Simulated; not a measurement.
## Molecular dynamics, with input and output: GeH6O2 (part 1 of 4)

The run: molecular dynamics of GeH6O2. Method and program: RKS PBE/def2-SVP.

It belongs to a series of runs on one base structure; here: dynamics from the highest image of the converged band.

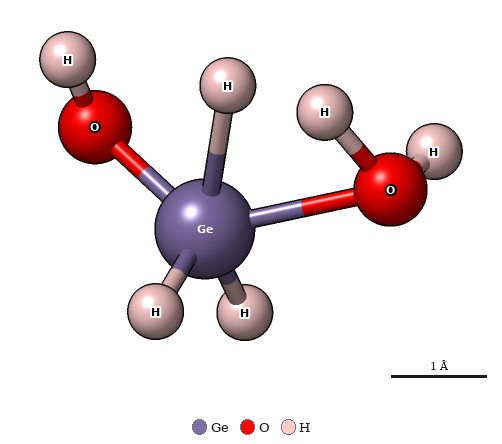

*The starting structure (ball-and-stick view, seen at a tilt). Sticks mark near contacts.*

## Summary

```json
{"quantity": "outcome", "value": "finished"}
{"quantity": "mean temperature over the second half", "value": "1385 K"}
{"quantity": "trajectory", "value": "200 steps, 100 fs"}
{"quantity": "ensemble", "value": "nve"}
{"quantity": "temperature in the input", "value": "100.0 K"}
{"quantity": "time step", "value": "0.5 fs"}
{"quantity": "potential energy (last step)", "value": "−60686.3049 eV"}
{"quantity": "mean-field energy (last step)", "value": "−60686.3049 eV"}
{"quantity": "largest force (length of the vector) (last step)", "value": "2.542 eV/Å"}
{"quantity": "hardware", "value": "2 threads of Arm Neoverse V2, 24 GiB of memory available, shared host"}
{"quantity": "wall time", "value": "3.3 min (CPU time 6.4 min)"}
{"quantity": "peak memory", "value": "0.12 GiB"}
```

## Remarks

So short a trajectory is not equilibrated.

## Input
```yaml
crystal:
  periodic: [false, false, false]
  atoms:
    - { symbol: Ge, position_ang: [-0.118976, -0.169787, 0.046373] }
    - { symbol: O, position_ang: [0.335582, 0.034212, 2.03457] }
    - { symbol: H, position_ang: [-0.479405, 0.046296, 2.579612] }
    - { symbol: H, position_ang: [1.205458, 0.111008, -0.706682] }
    - { symbol: H, position_ang: [-1.030483, 1.093972, 0.076458] }
    - { symbol: O, position_ang: [-1.317884, -1.305437, -0.677508] }
    - { symbol: H, position_ang: [-0.940831, -2.206664, -0.667277] }
    - { symbol: H, position_ang: [0.671835, -1.758684, 0.860327] }
    - { symbol: H, position_ang: [0.597003, -1.083117, 1.702225] }
basis:
  gaussian: { orbitals: def2-SVP }
hamiltonian:
  xc: pbe
md:
  timestep: 0.5
  n_steps: 200
  ensemble: nve
  temperature: 100.0
  initial_velocities: maxwell_boltzmann
  seed: 10549
```

Launch command:
```bash
dft run input.yaml --threads 2 --pin off --max-ram 3072MiB --backend cpu --events-out ev --progress --plain --runs-dir out
```

## Output
```
Engine: dft, aarch64-unknown-linux-gnu
Functional definition: PBE
  parameter kappa = 0.804
  parameter beta = 0.06672455060314922
  exchange = pbe_x(kappa = kappa, mu = beta*pi^2/3)
  correlation = pbe_c(beta = beta)
985 factors; their error is unknown
mean field evaluation 1: about -60675.7789 eV, gradient 7.4e1 eV
mean field evaluation 2: about -60618.3378 eV, gradient 1.8e2 eV
mean field evaluation 4: about -60684.4743 eV, gradient 1.8e1 eV
mean field evaluation 8: about -60685.1030 eV, gradient 6.0e-2 eV
mean field evaluation 16: about -60685.0548 eV, gradient 2.0e-5 eV
mean field -60685.05481209 eV, -2230.1346305366 hartree, gradient 2.0e-5 eV, S^2 0.000000; 0 other end points of the search recorded, 0 dependent functions left out
the calculation of the forces begins
reference -60685.05484513 eV, -2230.1346317508 hartree; 27, 27 occupied and 63, 63 virtual orbitals, 985 factors
md step     0: t =     0.00 fs  T =   100.0 K  F+E_penalty+E_count = -60685.05481209 eV  E_kin = 0.090482 eV  conserved = -60684.96433009 eV  (27 SCF iters)
these checks for a lower state are left out or cut short: starts, cluster_reference, orbital_swaps, neighbouring_geometries, increment
985 factors; their error is unknown
mean field -60685.05305138 eV, -2230.1345658318 hartree, gradient 1.1e-5 eV, S^2 0.000000; 0 other end points of the search recorded, 0 dependent functions left out
the calculation of the forces begins
reference -60685.05308444 eV, -2230.1345670466 hartree; 27, 27 occupied and 63, 63 virtual orbitals, 985 factors
md step     1: t =     0.50 fs  T =    98.1 K  F+E_penalty+E_count = -60685.05305138 eV  E_kin = 0.088748 eV  conserved = -60684.96430333 eV  (31 SCF iters)
[... from here on the SCF iterations and repeated set-up lines of each step are left out, up to the last step ...]
md step     2: t =     1.00 fs  T =    92.8 K  F+E_penalty+E_count = -60685.04816201 eV  E_kin = 0.083922 eV  conserved = -60684.96423985 eV  (30 SCF iters)
md step     3: t =     1.50 fs  T =    85.1 K  F+E_penalty+E_count = -60685.04112602 eV  E_kin = 0.076967 eV  conserved = -60684.96415951 eV  (30 SCF iters)
md step     4: t =     2.00 fs  T =    76.4 K  F+E_penalty+E_count = -60685.03319197 eV  E_kin = 0.069105 eV  conserved = -60684.96408650 eV  (31 SCF iters)
md step     5: t =     2.50 fs  T =    67.9 K  F+E_penalty+E_count = -60685.02550166 eV  E_kin = 0.061463 eV  conserved = -60684.96403853 eV  (31 SCF iters)
md step     6: t =     3.00 fs  T =    60.6 K  F+E_penalty+E_count = -60685.01881719 eV  E_kin = 0.054797 eV  conserved = -60684.96402058 eV  (31 SCF iters)
md step     7: t =     3.50 fs  T =    54.6 K  F+E_penalty+E_count = -60685.01345217 eV  E_kin = 0.049431 eV  conserved = -60684.96402108 eV  (31 SCF iters)
md step     8: t =     4.00 fs  T =    50.2 K  F+E_penalty+E_count = -60685.00941630 eV  E_kin = 0.045390 eV  conserved = -60684.96402609 eV  (31 SCF iters)
md step     9: t =     4.50 fs  T =    47.1 K  F+E_penalty+E_count = -60685.00664000 eV  E_kin = 0.042616 eV  conserved = -60684.96402428 eV  (30 SCF iters)
md step    10: t =     5.00 fs  T =    45.5 K  F+E_penalty+E_count = -60685.00515290 eV  E_kin = 0.041140 eV  conserved = -60684.96401314 eV  (30 SCF iters)
md step    11: t =     5.50 fs  T =    45.4 K  F+E_penalty+E_count = -60685.00512234 eV  E_kin = 0.041123 eV  conserved = -60684.96399977 eV  (31 SCF iters)
md step    12: t =     6.00 fs  T =    47.2 K  F+E_penalty+E_count = -60685.00674822 eV  E_kin = 0.042752 eV  conserved = -60684.96399583 eV  (31 SCF iters)
md step    13: t =     6.50 fs  T =    50.9 K  F+E_penalty+E_count = -60685.01008255 eV  E_kin = 0.046072 eV  conserved = -60684.96401042 eV  (30 SCF iters)
md step    14: t =     7.00 fs  T =    56.2 K  F+E_penalty+E_count = -60685.01487646 eV  E_kin = 0.050827 eV  conserved = -60684.96404991 eV  (30 SCF iters)
md step    15: t =     7.50 fs  T =    62.3 K  F+E_penalty+E_count = -60685.02051910 eV  E_kin = 0.056413 eV  conserved = -60684.96410581 eV  (30 SCF iters)
md step    16: t =     8.00 fs  T =    68.5 K  F+E_penalty+E_count = -60685.02614594 eV  E_kin = 0.061983 eV  conserved = -60684.96416341 eV  (31 SCF iters)
md step    17: t =     8.50 fs  T =    73.7 K  F+E_penalty+E_count = -60685.03087972 eV  E_kin = 0.066678 eV  conserved = -60684.96420178 eV  (28 SCF iters)
md step    18: t =     9.00 fs  T =    77.3 K  F+E_penalty+E_count = -60685.03415560 eV  E_kin = 0.069953 eV  conserved = -60684.96420241 eV  (30 SCF iters)
md step    19: t =     9.50 fs  T =    79.4 K  F+E_penalty+E_count = -60685.03601103 eV  E_kin = 0.071856 eV  conserved = -60684.96415552 eV  (30 SCF iters)
md step    20: t =    10.00 fs  T =    80.9 K  F+E_penalty+E_count = -60685.03722474 eV  E_kin = 0.073157 eV  conserved = -60684.96406732 eV  (30 SCF iters)
md step    21: t =    10.50 fs  T =    83.2 K  F+E_penalty+E_count = -60685.03921660 eV  E_kin = 0.075258 eV  conserved = -60684.96395859 eV  (30 SCF iters)
md step    22: t =    11.00 fs  T =    88.3 K  F+E_penalty+E_count = -60685.04372132 eV  E_kin = 0.079863 eV  conserved = -60684.96385795 eV  (29 SCF iters)
md step    23: t =    11.50 fs  T =    97.9 K  F+E_penalty+E_count = -60685.05234766 eV  E_kin = 0.088557 eV  conserved = -60684.96379033 eV  (29 SCF iters)
md step    24: t =    12.00 fs  T =   113.2 K  F+E_penalty+E_count = -60685.06619579 eV  E_kin = 0.102428 eV  conserved = -60684.96376788 eV  (29 SCF iters)
md step    25: t =    12.50 fs  T =   134.7 K  F+E_penalty+E_count = -60685.08567070 eV  E_kin = 0.121882 eV  conserved = -60684.96378860 eV  (29 SCF iters)
md step    26: t =    13.00 fs  T =   162.1 K  F+E_penalty+E_count = -60685.11051940 eV  E_kin = 0.146678 eV  conserved = -60684.96384092 eV  (29 SCF iters)
md step    27: t =    13.50 fs  T =   194.6 K  F+E_penalty+E_count = -60685.14001724 eV  E_kin = 0.176106 eV  conserved = -60684.96391089 eV  (30 SCF iters)
md step    28: t =    14.00 fs  T =   231.2 K  F+E_penalty+E_count = -60685.17319329 eV  E_kin = 0.209206 eV  conserved = -60684.96398753 eV  (28 SCF iters)
md step    29: t =    14.50 fs  T =   270.7 K  F+E_penalty+E_count = -60685.20902041 eV  E_kin = 0.244960 eV  conserved = -60684.96406073 eV  (28 SCF iters)
md step    30: t =    15.00 fs  T =   312.2 K  F+E_penalty+E_count = -60685.24657396 eV  E_kin = 0.282454 eV  conserved = -60684.96412009 eV  (28 SCF iters)
md step    31: t =    15.50 fs  T =   354.8 K  F+E_penalty+E_count = -60685.28518623 eV  E_kin = 0.321033 eV  conserved = -60684.96415363 eV  (28 SCF iters)
md step    32: t =    16.00 fs  T =   398.4 K  F+E_penalty+E_count = -60685.32460241 eV  E_kin = 0.360449 eV  conserved = -60684.96415371 eV  (28 SCF iters)
md step    33: t =    16.50 fs  T =   443.1 K  F+E_penalty+E_count = -60685.36505716 eV  E_kin = 0.400930 eV  conserved = -60684.96412673 eV  (28 SCF iters)
md step    34: t =    17.00 fs  T =   489.6 K  F+E_penalty+E_count = -60685.40713948 eV  E_kin = 0.443042 eV  conserved = -60684.96409735 eV  (28 SCF iters)
md step    35: t =    17.50 fs  T =   538.6 K  F+E_penalty+E_count = -60685.45139836 eV  E_kin = 0.487301 eV  conserved = -60684.96409780 eV  (28 SCF iters)
md step    36: t =    18.00 fs  T =   589.9 K  F+E_penalty+E_count = -60685.49787058 eV  E_kin = 0.533729 eV  conserved = -60684.96414201 eV  (28 SCF iters)
md step    37: t =    18.50 fs  T =   642.9 K  F+E_penalty+E_count = -60685.54589519 eV  E_kin = 0.581685 eV  conserved = -60684.96420988 eV  (26 SCF iters)
md step    38: t =    19.00 fs  T =   696.5 K  F+E_penalty+E_count = -60685.59443236 eV  E_kin = 0.630172 eV  conserved = -60684.96426012 eV  (28 SCF iters)
md step    39: t =    19.50 fs  T =   749.8 K  F+E_penalty+E_count = -60685.64269216 eV  E_kin = 0.678431 eV  conserved = -60684.96426164 eV  (29 SCF iters)
md step    40: t =    20.00 fs  T =   802.8 K  F+E_penalty+E_count = -60685.69061004 eV  E_kin = 0.726393 eV  conserved = -60684.96421751 eV  (28 SCF iters)
md step    41: t =    20.50 fs  T =   856.2 K  F+E_penalty+E_count = -60685.73883364 eV  E_kin = 0.774679 eV  conserved = -60684.96415425 eV  (27 SCF iters)
md step    42: t =    21.00 fs  T =   910.9 K  F+E_penalty+E_count = -60685.78829430 eV  E_kin = 0.824183 eV  conserved = -60684.96411110 eV  (27 SCF iters)
md step    43: t =    21.50 fs  T =   967.6 K  F+E_penalty+E_count = -60685.83962064 eV  E_kin = 0.875505 eV  conserved = -60684.96411519 eV  (27 SCF iters)
md step    44: t =    22.00 fs  T =  1026.2 K  F+E_penalty+E_count = -60685.89269676 eV  E_kin = 0.928516 eV  conserved = -60684.96418040 eV  (28 SCF iters)
md step    45: t =    22.50 fs  T =  1085.5 K  F+E_penalty+E_count = -60685.94647126 eV  E_kin = 0.982173 eV  conserved = -60684.96429875 eV  (28 SCF iters)
md step    46: t =    23.00 fs  T =  1143.5 K  F+E_penalty+E_count = -60685.99908250 eV  E_kin = 1.034639 eV  conserved = -60684.96444306 eV  (30 SCF iters)
md step    47: t =    23.50 fs  T =  1197.7 K  F+E_penalty+E_count = -60686.04830639 eV  E_kin = 1.083741 eV  conserved = -60684.96456586 eV  (29 SCF iters)
md step    48: t =    24.00 fs  T =  1246.3 K  F+E_penalty+E_count = -60686.09230571 eV  E_kin = 1.127693 eV  conserved = -60684.96461250 eV  (28 SCF iters)
md step    49: t =    24.50 fs  T =  1288.5 K  F+E_penalty+E_count = -60686.13045446 eV  E_kin = 1.165902 eV  conserved = -60684.96455277 eV  (28 SCF iters)
md step    50: t =    25.00 fs  T =  1325.5 K  F+E_penalty+E_count = -60686.16374408 eV  E_kin = 1.199325 eV  conserved = -60684.96441901 eV  (27 SCF iters)
md step    51: t =    25.50 fs  T =  1359.3 K  F+E_penalty+E_count = -60686.19425027 eV  E_kin = 1.229949 eV  conserved = -60684.96430125 eV  (28 SCF iters)
md step    52: t =    26.00 fs  T =  1391.9 K  F+E_penalty+E_count = -60686.22375003 eV  E_kin = 1.259462 eV  conserved = -60684.96428767 eV  (27 SCF iters)
md step    53: t =    26.50 fs  T =  1423.6 K  F+E_penalty+E_count = -60686.25244822 eV  E_kin = 1.288070 eV  conserved = -60684.96437870 eV  (27 SCF iters)
md step    54: t =    27.00 fs  T =  1452.8 K  F+E_penalty+E_count = -60686.27898052 eV  E_kin = 1.314496 eV  conserved = -60684.96448500 eV  (27 SCF iters)
md step    55: t =    27.50 fs  T =  1477.9 K  F+E_penalty+E_count = -60686.30174106 eV  E_kin = 1.337234 eV  conserved = -60684.96450725 eV  (27 SCF iters)
md step    56: t =    28.00 fs  T =  1498.6 K  F+E_penalty+E_count = -60686.32037070 eV  E_kin = 1.355953 eV  conserved = -60684.96441773 eV  (26 SCF iters)
md step    57: t =    28.50 fs  T =  1516.3 K  F+E_penalty+E_count = -60686.33620888 eV  E_kin = 1.371939 eV  conserved = -60684.96426980 eV  (26 SCF iters)
md step    58: t =    29.00 fs  T =  1533.3 K  F+E_penalty+E_count = -60686.35151648 eV  E_kin = 1.387365 eV  conserved = -60684.96415135 eV  (26 SCF iters)
md step    59: t =    29.50 fs  T =  1551.7 K  F+E_penalty+E_count = -60686.36813341 eV  E_kin = 1.404002 eV  conserved = -60684.96413189 eV  (26 SCF iters)
md step    60: t =    30.00 fs  T =  1571.8 K  F+E_penalty+E_count = -60686.38638446 eV  E_kin = 1.422151 eV  conserved = -60684.96423307 eV  (27 SCF iters)
md step    61: t =    30.50 fs  T =  1591.8 K  F+E_penalty+E_count = -60686.40471915 eV  E_kin = 1.440294 eV  conserved = -60684.96442546 eV  (28 SCF iters)
md step    62: t =    31.00 fs  T =  1608.6 K  F+E_penalty+E_count = -60686.42017224 eV  E_kin = 1.455534 eV  conserved = -60684.96463858 eV  (27 SCF iters)
md step    63: t =    31.50 fs  T =  1618.8 K  F+E_penalty+E_count = -60686.42947378 eV  E_kin = 1.464689 eV  conserved = -60684.96478431 eV  (27 SCF iters)
md step    64: t =    32.00 fs  T =  1619.8 K  F+E_penalty+E_count = -60686.43044167 eV  E_kin = 1.465653 eV  conserved = -60684.96478908 eV  (28 SCF iters)
md step    65: t =    32.50 fs  T =  1611.9 K  F+E_penalty+E_count = -60686.42310179 eV  E_kin = 1.458461 eV  conserved = -60684.96464037 eV  (28 SCF iters)
md step    66: t =    33.00 fs  T =  1597.5 K  F+E_penalty+E_count = -60686.40982943 eV  E_kin = 1.445412 eV  conserved = -60684.96441720 eV  (27 SCF iters)
md step    67: t =    33.50 fs  T =  1580.3 K  F+E_penalty+E_count = -60686.39410425 eV  E_kin = 1.429847 eV  conserved = -60684.96425713 eV  (28 SCF iters)
md step    68: t =    34.00 fs  T =  1562.9 K  F+E_penalty+E_count = -60686.37843386 eV  E_kin = 1.414179 eV  conserved = -60684.96425482 eV  (27 SCF iters)
md step    69: t =    34.50 fs  T =  1545.7 K  F+E_penalty+E_count = -60686.36294676 eV  E_kin = 1.398565 eV  conserved = -60684.96438145 eV  (26 SCF iters)
md step    70: t =    35.00 fs  T =  1526.6 K  F+E_penalty+E_count = -60686.34581398 eV  E_kin = 1.381300 eV  conserved = -60684.96451447 eV  (27 SCF iters)
md step    71: t =    35.50 fs  T =  1503.6 K  F+E_penalty+E_count = -60686.32507503 eV  E_kin = 1.360531 eV  conserved = -60684.96454360 eV  (27 SCF iters)
md step    72: t =    36.00 fs  T =  1476.4 K  F+E_penalty+E_count = -60686.30033099 eV  E_kin = 1.335891 eV  conserved = -60684.96444000 eV  (27 SCF iters)
md step    73: t =    36.50 fs  T =  1446.6 K  F+E_penalty+E_count = -60686.27320693 eV  E_kin = 1.308950 eV  conserved = -60684.96425723 eV  (27 SCF iters)
md step    74: t =    37.00 fs  T =  1417.4 K  F+E_penalty+E_count = -60686.24657330 eV  E_kin = 1.282492 eV  conserved = -60684.96408131 eV  (28 SCF iters)
md step    75: t =    37.50 fs  T =  1391.7 K  F+E_penalty+E_count = -60686.22321190 eV  E_kin = 1.259224 eV  conserved = -60684.96398769 eV  (27 SCF iters)
md step    76: t =    38.00 fs  T =  1371.1 K  F+E_penalty+E_count = -60686.20461967 eV  E_kin = 1.240608 eV  conserved = -60684.96401204 eV  (26 SCF iters)
md step    77: t =    38.50 fs  T =  1355.3 K  F+E_penalty+E_count = -60686.19042884 eV  E_kin = 1.226287 eV  conserved = -60684.96414155 eV  (27 SCF iters)
md step    78: t =    39.00 fs  T =  1342.1 K  F+E_penalty+E_count = -60686.17865354 eV  E_kin = 1.214345 eV  conserved = -60684.96430816 eV  (28 SCF iters)
md step    79: t =    39.50 fs  T =  1328.8 K  F+E_penalty+E_count = -60686.16675530 eV  E_kin = 1.202338 eV  conserved = -60684.96441696 eV  (28 SCF iters)
md step    80: t =    40.00 fs  T =  1313.8 K  F+E_penalty+E_count = -60686.15311869 eV  E_kin = 1.188726 eV  conserved = -60684.96439253 eV  (27 SCF iters)
md step    81: t =    40.50 fs  T =  1297.4 K  F+E_penalty+E_count = -60686.13818331 eV  E_kin = 1.173949 eV  conserved = -60684.96423411 eV  (25 SCF iters)
md step    82: t =    41.00 fs  T =  1282.4 K  F+E_penalty+E_count = -60686.12439575 eV  E_kin = 1.160357 eV  conserved = -60684.96403843 eV  (26 SCF iters)
md step    83: t =    41.50 fs  T =  1271.9 K  F+E_penalty+E_count = -60686.11474728 eV  E_kin = 1.150816 eV  conserved = -60684.96393090 eV  (26 SCF iters)
md step    84: t =    42.00 fs  T =  1267.6 K  F+E_penalty+E_count = -60686.11089504 eV  E_kin = 1.146933 eV  conserved = -60684.96396233 eV  (26 SCF iters)
md step    85: t =    42.50 fs  T =  1269.1 K  F+E_penalty+E_count = -60686.11240013 eV  E_kin = 1.148330 eV  conserved = -60684.96406973 eV  (26 SCF iters)
md step    86: t =    43.00 fs  T =  1274.8 K  F+E_penalty+E_count = -60686.11764436 eV  E_kin = 1.153499 eV  conserved = -60684.96414489 eV  (24 SCF iters)
md step    87: t =    43.50 fs  T =  1283.5 K  F+E_penalty+E_count = -60686.12543778 eV  E_kin = 1.161308 eV  conserved = -60684.96413027 eV  (25 SCF iters)
md step    88: t =    44.00 fs  T =  1295.2 K  F+E_penalty+E_count = -60686.13593113 eV  E_kin = 1.171885 eV  conserved = -60684.96404594 eV  (25 SCF iters)
md step    89: t =    44.50 fs  T =  1311.2 K  F+E_penalty+E_count = -60686.15036259 eV  E_kin = 1.186407 eV  conserved = -60684.96395549 eV  (26 SCF iters)
md step    90: t =    45.00 fs  T =  1333.1 K  F+E_penalty+E_count = -60686.17009905 eV  E_kin = 1.206178 eV  conserved = -60684.96392095 eV  (26 SCF iters)
md step    91: t =    45.50 fs  T =  1361.2 K  F+E_penalty+E_count = -60686.19565341 eV  E_kin = 1.231675 eV  conserved = -60684.96397816 eV  (26 SCF iters)
md step    92: t =    46.00 fs  T =  1394.7 K  F+E_penalty+E_count = -60686.22609986 eV  E_kin = 1.261972 eV  conserved = -60684.96412836 eV  (26 SCF iters)
md step    93: t =    46.50 fs  T =  1430.9 K  F+E_penalty+E_count = -60686.25904801 eV  E_kin = 1.294711 eV  conserved = -60684.96433664 eV  (25 SCF iters)
md step    94: t =    47.00 fs  T =  1466.2 K  F+E_penalty+E_count = -60686.29121119 eV  E_kin = 1.326677 eV  conserved = -60684.96453462 eV  (25 SCF iters)
md step    95: t =    47.50 fs  T =  1497.4 K  F+E_penalty+E_count = -60686.31948793 eV  E_kin = 1.354845 eV  conserved = -60684.96464278 eV  (25 SCF iters)
md step    96: t =    48.00 fs  T =  1522.5 K  F+E_penalty+E_count = -60686.34217870 eV  E_kin = 1.377562 eV  conserved = -60684.96461700 eV  (26 SCF iters)
md step    97: t =    48.50 fs  T =  1541.9 K  F+E_penalty+E_count = -60686.35961703 eV  E_kin = 1.395123 eV  conserved = -60684.96449404 eV  (27 SCF iters)
md step    98: t =    49.00 fs  T =  1557.4 K  F+E_penalty+E_count = -60686.37357359 eV  E_kin = 1.409192 eV  conserved = -60684.96438208 eV  (26 SCF iters)
md step    99: t =    49.50 fs  T =  1570.8 K  F+E_penalty+E_count = -60686.38564842 eV  E_kin = 1.421278 eV  conserved = -60684.96437069 eV  (26 SCF iters)
md step   100: t =    50.00 fs  T =  1582.1 K  F+E_penalty+E_count = -60686.39594593 eV  E_kin = 1.431496 eV  conserved = -60684.96444986 eV  (26 SCF iters)
md step   101: t =    50.50 fs  T =  1590.0 K  F+E_penalty+E_count = -60686.40322148 eV  E_kin = 1.438698 eV  conserved = -60684.96452390 eV  (26 SCF iters)
md step   102: t =    51.00 fs  T =  1593.4 K  F+E_penalty+E_count = -60686.40628428 eV  E_kin = 1.441777 eV  conserved = -60684.96450768 eV  (26 SCF iters)
md step   103: t =    51.50 fs  T =  1592.5 K  F+E_penalty+E_count = -60686.40528756 eV  E_kin = 1.440894 eV  conserved = -60684.96439312 eV  (25 SCF iters)
```
